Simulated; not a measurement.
# Run report: C₉O, single-point calculation

C₉O (slab, 10 atoms in the cell), computed with DFT PBE+D3(BJ), scalar-relativistic, plane waves, PAW, PAW set soft_1, no spin polarisation.

Figures and captions count atoms from 1; the log counts them from 0 in places.

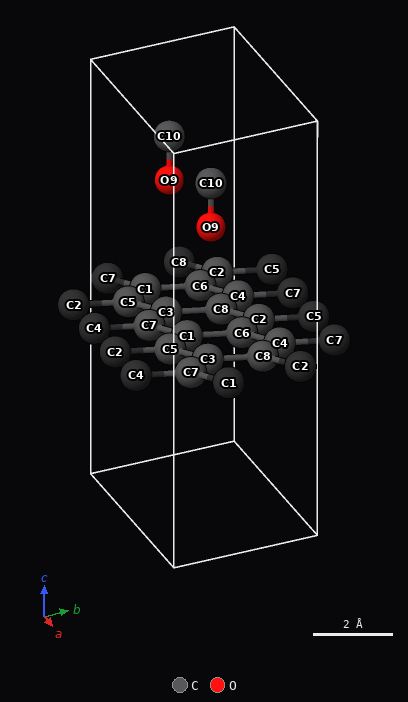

Figure 1. The structure (ball-and-stick view of the 2 × 1 repeat of the cell, with the vacuum cut short, seen slightly off an axis; neighbours outside the cell are drawn fainter; atoms are numbered from 1 in the order of the input). An atom can appear more than once, as a periodic image.

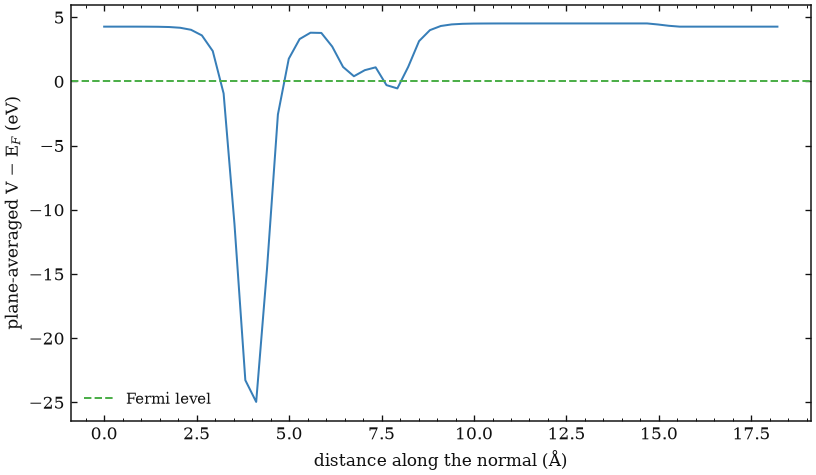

Figure 2. Plane average of the electrostatic potential energy of an electron across the cell, from the Fermi level. The vacuum level lies 4.52 eV above the Fermi level on the upper side and 4.27 eV on the lower.

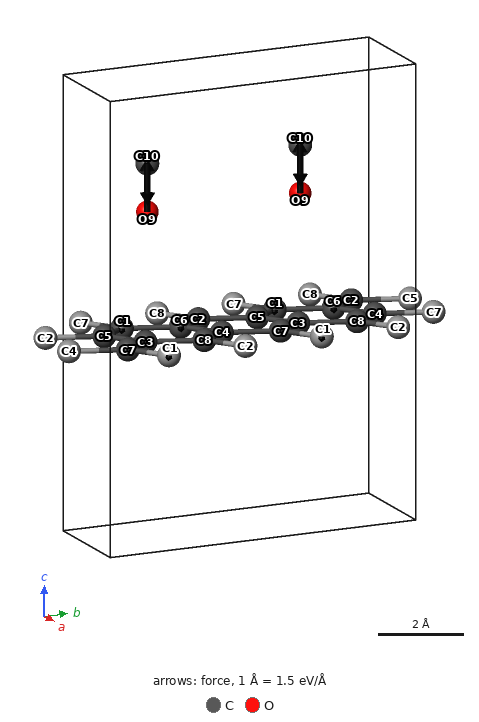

Figure 3. Forces on the atoms as black arrows (ball-and-stick view of the 1 × 2 repeat of the cell, with the vacuum cut short, seen slightly off an axis; neighbours outside the cell are drawn fainter; atoms are numbered from 1 in the order of the input); the smallest are left out. The largest act on O9 (1.92 eV/Å); C10 (1.51 eV/Å). The geometry is not a stationary point of this energy.

The input and output of the run follow.

### Input file
```yaml
crystal:
  lattice:
    - [4.9314011751, 0.0, 0.0]
    - [-2.4657005876, 4.2707186939, 0.0]
    - [0.0, 0.0, 18.35]
  atoms:
    - { symbol: C, position: [0.1666666667, 0.3333333333, 0.2179836512] }
    - { symbol: C, position: [0.1666666667, 0.8333333333, 0.2179836512] }
    - { symbol: C, position: [0.6666666667, 0.3333333333, 0.2179836512] }
    - { symbol: C, position: [0.6666666667, 0.8333333333, 0.2179836512] }
    - { symbol: C, position: [0.3333333333, 0.1666666667, 0.2179836512] }
    - { symbol: C, position: [0.3333333333, 0.6666666667, 0.2179836512] }
    - { symbol: C, position: [0.8333333333, 0.1666666667, 0.2179836512] }
    - { symbol: C, position: [0.8333333333, 0.6666666667, 0.2179836512] }
    - { symbol: O, position: [0.1666666667, 0.5, 0.3651226158] }
    - { symbol: C, position: [0.1666666667, 0.5, 0.4277929155] }
basis:
  ecutwfc: 420
kpoints:
  mp_grid: { grid: [6, 6, 1] }
hamiltonian:
  xc: pbe
  pseudopotentials: { kind: paw, paw: { folder: soft_1 } }
  dispersion: d3bj
scf:
  occupations: { method: gaussian, width: 0.1 }
output:
  forces: true
  eigenvalues: true
efield:
  axis: 3
  dipole_correction: true
  ramp_width: 0.04
```

Launched with:
```bash
dft run input.yaml --threads 1 --pin off --max-ram 3072MiB --backend cpu --events-out ev --progress --plain --runs-dir out
```

### Output
```
Engine: dft, aarch64-unknown-linux-gnu
Pseudopotentials: kind: paw
Pseudopotential: C, paw, valence charge 4, recommended cutoff 420 eV (normal), [file]
Pseudopotential: O, paw, valence charge 6, recommended cutoff 420 eV (normal), [file]
Functional definition: PBE
  parameter kappa = 0.804
  parameter beta = 0.06672455060314922
  exchange = pbe_x(kappa = kappa, mu = beta*pi^2/3)
  correlation = pbe_c(beta = beta)
Crystal: 10 atoms, lattice volume = 386.463 Å³
Basis set: ecut = 420 eV, 7567 PW (Γ), exchange–correlation on 72×72×250 points (8 copies of the dense FFT grid, shifted against one another)
Bands: 31, of which v1, the nominal top of the filled ones, is band 21 counted from 1 (20 counted from 0)
Symmetry: 2 space group operations
Space group: Cm (ITA 8), of the structure as read, at distance tolerance 7.3e-5 Å
k-points: 13 of 36 (time reversal used)
Non-local potential: C, projectors of the file, l = 0: 2, l = 1: 2, l = 2: 1
Non-local potential: O, projectors of the file, l = 0: 2, l = 1: 2, l = 2: 1
PAW form: soft (Blöchl's): semilocal exchange-correlation on the pseudo side does not see the compensation charge
PAW one-centre angular grid: C, 110 points (default); XC on 64 Gauss nodes
PAW one-centre angular grid: O, 110 points (default); XC on 64 Gauss nodes
Initial wavefunctions: pseudopotential atomic-orbital guess
Functional: x = pbe(κ = 0.804, μ = 0.2195149727645171), c = pbe(β = 0.06672455060314922)
SCF iter   1: F=—  HF=-2830.223116 eV  |F-HF|=—  |Δ(HF+E_count)|=         —  Δρ=6.26e-2  dr2=1.30e1  ethr=3.10e-3  p=-0.000 e·Å  D=-6.35e-7 V/Å  ΔV_dip=0.00 eV  dr2_dipole=6.57e-3  V_vac-E_F(+/−)=8.24/8.24 eV  ⟨swp⟩=7.9  Hψ=2227  notcnv=0  defer=3
efield: sawtooth ramp at fractional position 0.8029 (placed from the atoms, in the widest stretch of the axis that holds none; the zero of the levels goes with the place), width 0.0400; the density the first Hamiltonian is built on has a dipole p = -0.000 e·Å; the dipole correction subtracts the counter field D = -6.35e-7 V/Å, which shifts the + side's vacuum level by +0.00 eV against the − side's; the planar-averaged density in the ramp window peaks in size at 8.9e-7 e/Å³
preconditioner: auto → LDOS  [metal: Δε(μ)=0.010 eV  Ē_g=14.801 eV  σ=0.100 eV  W_gap=0.06  n_scr=52 (ndim 8)  ℏωp=11.9 eV  f_vac=0.659  D(μ)=1.25/eV (n_scr^D=4)  β→1.0]
SCF iter   2: F=—  HF=-2827.425112 eV  |F-HF|=—  |Δ(HF+E_count)|=    2.80e0  Δρ=5.96e-2  dr2=1.32e1  ethr=3.10e-3  p=0.154 e·Å  D=7.19e-2 V/Å  ΔV_dip=-1.32 eV  dr2_dipole=3.00e-1  V_vac-E_F(+/−)=2.37/3.69 eV  ⟨swp⟩=5.0  Hψ=1341  notcnv=0  defer=39
SCF iter   3: F=—  HF=-2828.226241 eV  |F-HF|=—  |Δ(HF+E_count)|=   8.01e-1  Δρ=5.83e-2  dr2=1.33e1  ethr=3.10e-3  p=-0.334 e·Å  D=-1.56e-1 V/Å  ΔV_dip=2.87 eV  dr2_dipole=3.03e-1  V_vac-E_F(+/−)=7.35/4.48 eV  ⟨swp⟩=4.6  Hψ=1344  notcnv=0  defer=47
SCF iter   4: F=—  HF=-2825.663589 eV  |F-HF|=—  |Δ(HF+E_count)|=    2.56e0  Δρ=2.90e-2  dr2=3.52e0  ethr=3.10e-3  p=-0.196 e·Å  D=-9.18e-2 V/Å  ΔV_dip=1.68 eV  dr2_dipole=9.42e-2  V_vac-E_F(+/−)=6.08/4.40 eV  ⟨swp⟩=3.5  Hψ=919  notcnv=0  defer=43
SCF iter   5: F=—  HF=-2824.884515 eV  |F-HF|=—  |Δ(HF+E_count)|=   7.79e-1  Δρ=5.26e-3  dr2=1.04e-1  ethr=3.10e-3  p=-0.047 e·Å  D=-2.19e-2 V/Å  ΔV_dip=0.40 eV  dr2_dipole=2.09e-3  V_vac-E_F(+/−)=4.72/4.32 eV  ⟨swp⟩=2.1  Hψ=857  notcnv=0  defer=52
SCF iter   6: F=—  HF=-2824.862952 eV  |F-HF|=—  |Δ(HF+E_count)|=   2.16e-2  Δρ=2.73e-4  dr2=2.05e-4  ethr=2.47e-4  p=-0.029 e·Å  D=-1.36e-2 V/Å  ΔV_dip=0.25 eV  dr2_dipole=2.51e-6  V_vac-E_F(+/−)=4.53/4.28 eV  ⟨swp⟩=2.0  Hψ=827  notcnv=0  defer=53
SCF iter   7: F=—  HF=-2824.862968 eV  |F-HF|=—  |Δ(HF+E_count)|=   1.58e-5  Δρ=1.15e-4  dr2=7.51e-5  ethr=4.89e-7  p=-0.027 e·Å  D=-1.28e-2 V/Å  ΔV_dip=0.24 eV  dr2_dipole=4.81e-6  V_vac-E_F(+/−)=4.51/4.27 eV  ⟨swp⟩=2.1  Hψ=604  notcnv=0  defer=53
SCF iter   8: F=—  HF=-2824.862812 eV  |F-HF|=—  |Δ(HF+E_count)|=   1.55e-4  Δρ=2.57e-5  dr2=2.13e-6  ethr=1.79e-7  p=-0.029 e·Å  D=-1.35e-2 V/Å  ΔV_dip=0.25 eV  dr2_dipole=7.19e-8  V_vac-E_F(+/−)=4.52/4.27 eV  ⟨swp⟩=2.0  Hψ=411  notcnv=0  defer=55
SCF iter   9: F=-2824.862812 eV  HF=-2824.862812 eV  |F-HF|=6.65e-8  |Δ(HF+E_count)|=   2.39e-7  Δρ=3.34e-6  dr2=2.76e-8  ethr=2.38e-10  p=-0.029 e·Å  D=-1.36e-2 V/Å  ΔV_dip=0.25 eV  dr2_dipole=9.78e-11  V_vac-E_F(+/−)=4.52/4.27 eV  ⟨swp⟩=21.1  Hψ=3076  notcnv=0
SCF 1 converged in 9 iterations: F = -2824.862812 eV  dr2 = 2.76e-8
  greatest PAW one-centre occupation: 0.893 electrons in one spin orbital (limit 2), on the O atom at site 8 (counted from 0), in its partial waves of l = 0
SCF converged after 9 iterations
Free energy (F): -2824.862812 eV
Harris-Foulkes:  -2824.862812 eV  (|F-HF|=6.65e-8)
Internal energy: -2824.856592 eV  (E = F + TS)
E sigma→0 (E₀):  -2824.859702 eV
Entropy (-TS):   -0.006220 eV (-0.622 meV/atom)
Fermi energy:    -1.716886 eV
Dipole field:    D = -0.013588 V/Å  (p = -0.029021 e·Å, saw-weighted, corrected)
Work function:   Φ+ = 4.5189 eV   Φ− = 4.2694 eV
Levels:          The Fermi level and band energies are counted from a zero that moves with the ramp; work functions are not
--- Per-component energies (eV) ---
  E_band       = -474.510426
  E_kinetic    = 951.428899
  E_local      = -15079.691332  (includes V_loc(G=0)·N_el)
  E_nonlocal   = 266.471063
  E_hartree    = 7052.981748
  E_xc         = -489.320162
  E_vxc        = -604.929997  (∫ρ·V_xc dr)
  E_paw        = -1062.832826  (= ΣΔE_a)
  E_vpaw       = -113.076465  (= ΣTr[D̂ρ^β])
  E_aug_tail   = 0.000898  (compensation charges beyond the density's cutoff)
  E_efield     = 0.000197  (sawtooth field / dipole correction)
  E_vefield    = -0.668837  (∫n·V_field dr)
  E_ewald      = 5536.967300
  E_disp       = -0.862377  (pairwise vdW)
  E_smearing   = -0.006220  (= −TS)
  E_closure    = -0.000000  (closes the sum)
  Σ components = -2824.862812   (vs F -2824.862812, Δ=0.00e0)
--- Forces (eV/Å), atoms counted from 1 ---
  atom   1  C      0.01769116    -0.02304104    -0.20442245
  atom   2  C      0.03448563    -0.03533481    -0.02727063
  atom   3  C      0.01450318    -0.01720144     0.02564366
  atom   4  C     -0.04025385    -0.03341713     0.00042566
  atom   5  C     -0.04025385     0.03341713     0.00042566
  atom   6  C      0.01769116     0.02304104    -0.20442245
  atom   7  C      0.03448563     0.03533481    -0.02727063
  atom   8  C      0.01450318     0.01720144     0.02564366
  atom   9  O     -0.06570888    -0.00000000     1.91692912
  atom  10  C      0.01297673     0.00000000    -1.50567766
  max |Σ_I F_I| component: 1.20e-4 eV/Å
--- Band table (eV; the first three rows and the last of 13) ---
  k-point 0: bands = ["-26.6208", "-21.2400", "-15.9986", "-15.9969", "-15.9942", "-14.9670", "-14.9615", "-14.9611", "-11.8410", "-9.2550", "-9.2379", "-9.2343", "-8.1430", "-8.1418", "-8.1405", "-6.6934", "-4.7504", "-4.7496", "-4.0819", "-4.0762", "-4.0399", "-0.1084", "-0.0859", "-0.0206", "0.4742", "0.4955", "1.6814", "2.2693", "2.6190", "3.5819", "4.3930"]
  k-point 1: bands = ["-26.6205", "-21.0762", "-17.2608", "-16.3958", "-16.3930", "-14.2983", "-14.2953", "-13.4572", "-11.8323", "-9.2738", "-9.2396", "-9.0487", "-8.6262", "-8.6240", "-7.9784", "-6.6737", "-5.4024", "-5.0888", "-4.9040", "-4.1861", "-4.1421", "0.0908", "0.1362", "0.4178", "0.5170", "1.0688", "1.9114", "2.5315", "2.8527", "3.8116", "4.6353"]
  k-point 2: bands = ["-26.6198", "-20.5864", "-18.6573", "-16.8125", "-16.8097", "-13.1295", "-13.1255", "-11.8281", "-11.3447", "-9.7721", "-9.7682", "-9.3022", "-9.2459", "-8.4925", "-7.5031", "-7.0430", "-6.6698", "-6.2611", "-5.8835", "-4.3708", "-4.3241", "0.0325", "0.3308", "0.8188", "0.8455", "2.5435", "3.1700", "3.2390", "3.5462", "4.4939", "4.8801"]
  k-point 12: bands = ["-26.6194", "-20.0994", "-19.1347", "-18.1870", "-15.5354", "-13.6779", "-11.8234", "-11.3817", "-11.2091", "-10.2261", "-9.3060", "-9.2662", "-9.1860", "-8.1500", "-7.9404", "-7.6581", "-6.9013", "-6.7694", "-6.5307", "-5.7442", "-3.0696", "-0.4235", "0.0322", "0.2784", "2.7145", "3.1505", "3.8048", "4.1852", "4.2193", "4.3345", "4.9955"]
```

### Summary

```csv
quantity,value
outcome,converged
electrons treated,42
free energy,−2824.8628 eV
"work function, top face",4.52 eV
"work function, bottom face",4.27 eV
Fermi energy,−1.717 eV
gap on the k-point mesh,0.02 eV
work function (upper face),4.52 eV
largest force (length of the vector),1.918 eV/Å
hardware,"1 thread of Arm Neoverse V1, 24 GiB of memory available, shared host"
wall time,15 s
peak memory,0.48 GiB
```
